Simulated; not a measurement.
## Electronic structure of CH3Cl2Pb (charge −1) in real space

```xyz
7

C     1.0459   -0.2842   -0.9248
Cl   -0.2709   -1.8053    1.9862
Cl    1.2599    0.9451   -2.2801
Pb   -0.6822    0.4141    0.5486
H     0.5580    1.4352    1.5428
H     2.0262   -0.3614   -0.4369
H     0.8123   -1.2333   -1.4272
```

Geometry: r2SCAN-D4/def2-SVPD; core potentials replace the inner electrons of Pb.

All numbers below come from isolated molecule in a Gaussian basis; Kohn-Sham density functional theory, functional PBE0.

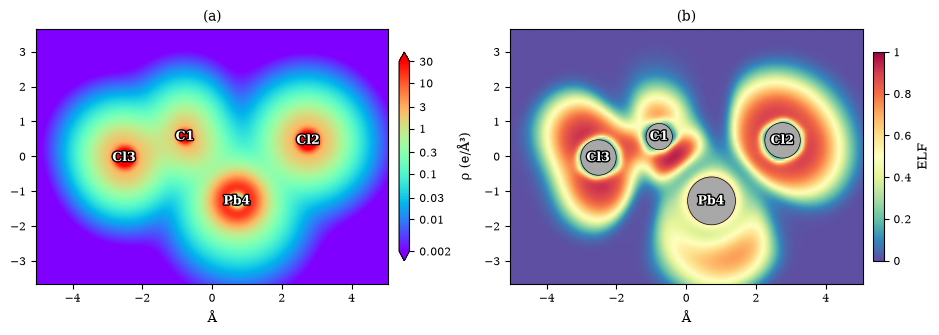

Figure 1. (a) electron density; (b) ELF on the plane of atoms Cl3, C1 and Pb4. Grey discs cover the atomic cores in the ELF map.

Q: What does the map show?

A: The plane passes through C, Cl and Pb nuclei. C–Cl (1.84 Å): the density is about 1.2 e/Å³ at the midpoint; the ELF peaks at about 0.85 between the atoms, as expected for a shared electron pair. C–Pb (2.38 Å): the density is about 0.53 e/Å³ at the midpoint; the ELF peaks at about 0.95 in the valence shell of C, 0.7 Å from its nucleus, and drops to about 0.25 between the two atoms. Pb–Cl (2.68 Å): ρ is about 0.34 e/Å³ halfway; the ELF peaks at about 0.85 in the valence shell of Cl, 0.8 Å from its nucleus, and drops to about 0.15 between the two atoms. The ELF also peaks beside Cl3 and Cl2, away from the bonds: lone-pair regions.

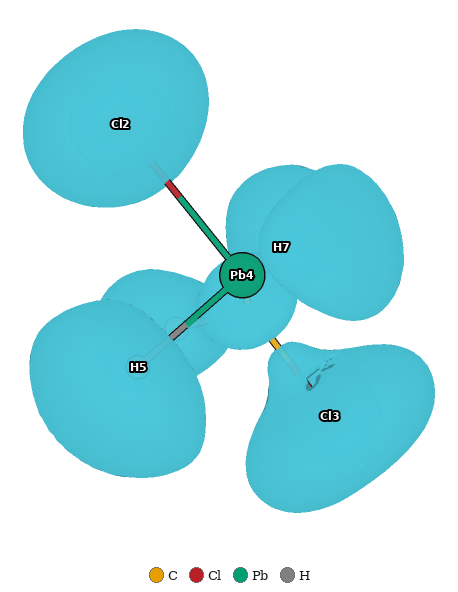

Figure 2. Isosurface of the electron localisation function at 0.75 (cyan), seen at an oblique angle. Core shells and regions of very low density are left out.

Q: Where are the electrons localised?

A: The surface consists of one region around a hydrogen nucleus, one region on Cl in which the atom's valence shell and bonds are merged, one lobe on Pb, pointing away from the bonds (lone pairs), one region wrapped around Cl (its valence shell) and one joined region spread over several atoms (C, H), in which their bonds and any lone pairs are merged.

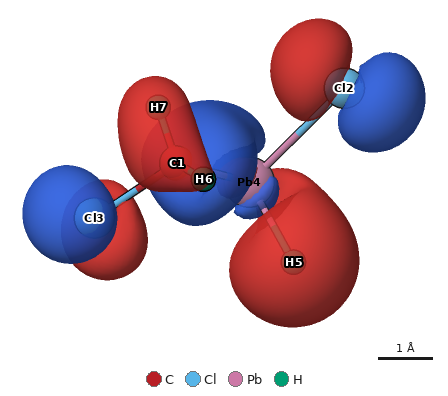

Figure 3. The HOMO−1 at ±0.08 Å⁻³ᐟ² (red and blue are the two phases), seen at a tilt.

Q: Describe this orbital and give its energy.

A: Its weight (Hirshfeld) is mainly on Pb4 (about 25 %), C1 (about 20 %), H5 (about 20 %), Cl2 (about 20 %) and Cl3 (about 15 %). Its energy is −2.76 eV.

Cost: the run behind this (7 atoms in its input) took 1.8 s of wall time on 8 threads of Intel Xeon 6975P-C (Granite Rapids). The command was `dft run input.yaml --threads 8 --pin off --max-ram 13920MiB --events-out events.jsonl --progress --plain --runs-dir runs`. The host was shared with other jobs. The program was a development build.
